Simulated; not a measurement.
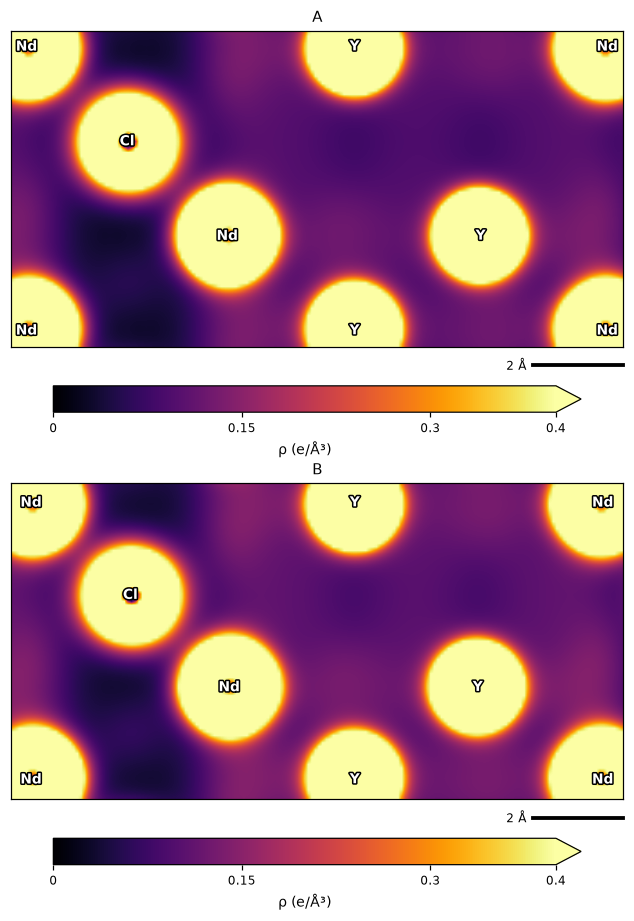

Nd$_{2}$Y$_{2}$Cl. The valence pseudo-density of two cells that differ in size and shape, on the (110) plane of each (indices in the axes of the calculation cell), at one length scale and on one colour scale; one has 27.4 and the other 29.3 Å³ an atom.

Space group P-3m1; a generated structure, not necessarily the stable one; computed without spin polarisation; no Hubbard U on the f states and no spin–orbit coupling.

All numbers below come from DFT PBE, scalar-relativistic, plane waves, PAW; 4f electrons in the core of a trivalent norm-conserving potential.

The larger cell:

```cif
data_structure
_symmetry_space_group_name_H-M 'P 1'
_symmetry_Int_Tables_number 1
_cell_length_a 3.6264
_cell_length_b 3.6264
_cell_length_c 12.8475
_cell_angle_alpha 90.000
_cell_angle_beta 90.000
_cell_angle_gamma 120.000
_cell_volume 146.32
loop_
_atom_site_label
_atom_site_type_symbol
_atom_site_fract_x
_atom_site_fract_y
_atom_site_fract_z
_atom_site_occupancy
Nd1 Nd 0.33333 0.66667 0.82715 1
Nd2 Nd 0.66667 0.33333 0.17285 1
Y1 Y 0.33333 0.66667 0.39146 1
Y2 Y 0.66667 0.33333 0.60854 1
Cl1 Cl 0.00000 0.00000 0.00000 1
```

The smaller cell: a = 3.537 Å, b = 3.537 Å, c = 12.646 Å, α = 90.00°, β = 90.00°, γ = 120.00°.

**Which panel shows the smaller cell, and what does the compression change?**

Panel B is the smaller cell, by 6 % in volume. From the larger cell to the smaller, the shortest Nd–Y contact goes from 3.50 to 3.44 Å, and the density at its midpoint from 0.11 to 0.11 e/Å³; Y–Y goes from 3.49 to 3.40 Å, and the density at its midpoint from 0.1 to 0.11 e/Å³; Nd–Cl goes from 3.05 to 3.00 Å, and the density at its midpoint from 0.15 to 0.17 e/Å³; the pressure goes from 2.7 to 6 GPa.

Timing: of two timed runs behind this (PBE fixed-volume relaxation; inputs of 5 atoms), the shorter took 2.8 min of wall time and the longer 3 min, on one thread of Arm Neoverse V1. Launch command: `dft run input.yaml --threads 1 --pin off --max-ram 2816MiB --backend cpu --events-out ev --progress --plain --runs-dir out`. The hosts were shared, so the times are rough. The program was a development build.
